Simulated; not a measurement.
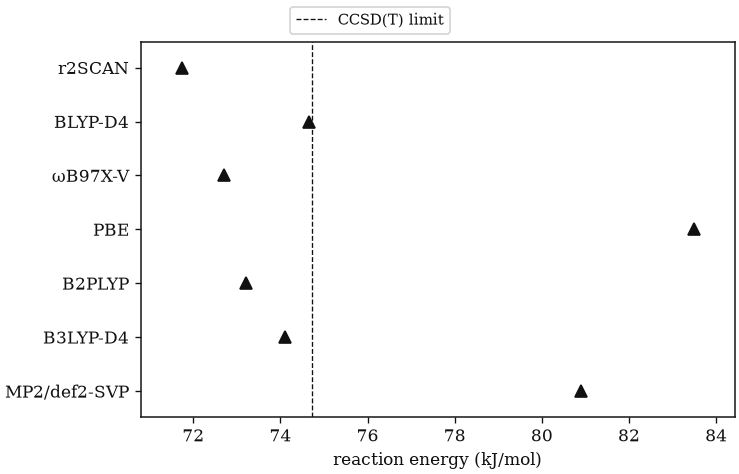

Electronic reaction energy of AlSiH₃ClF ([F][AlH][SiH2]Cl) + C₃H₁₀BN (CBN(C)C) → C₂H₇AlFN (C[N](C)[AlH][F]) + CH₆BClSi (CB[SiH2]Cl) (SMILES in brackets) at several levels (functionals in def2-TZVPP unless a basis is named), isolated molecules at PBE0-D4 triple-zeta geometries, minima by their frequencies, no zero-point or thermal terms. The line is frozen-core CCSD(T) at the basis limit (MP2 extrapolated from triple and quadruple zeta, plus CCSD(T) less MP2 in a smaller set). B2PLYP holds a correlation term that converges slowly with the basis, so part of the distance to the limit is basis error. No dispersion term is added to r2SCAN, PBE and B2PLYP. The distance of MP2/def2-SVP to the limit includes basis error.

What do zero-point energy and temperature add?

Answer. Zero-point change −6.7 kJ/mol; at 298.15 K and 1 bar the CCSD(T) limit plus thermal terms gives an enthalpy of reaction of 68.9 and a free energy of 68.8 kJ/mol (harmonic PBE0-D4 modes, ideal gas).

Give the values.

Answer.
| level | kJ/mol | less CCSD(T) limit |
| --- | --- | --- |
| r2SCAN | 71.7 | −3.0 |
| BLYP-D4 | 74.6 | −0.1 |
| ωB97X-V | 72.7 | −2.0 |
| PBE | 83.5 | 8.8 |
| B2PLYP | 73.2 | −1.5 |
| B3LYP-D4 | 74.1 | −0.6 |
| MP2/def2-SVP | 80.9 | 6.2 |
| CCSD(T) limit | 74.7 | 0.0 |

Caveats: one conformer of each flexible molecule.
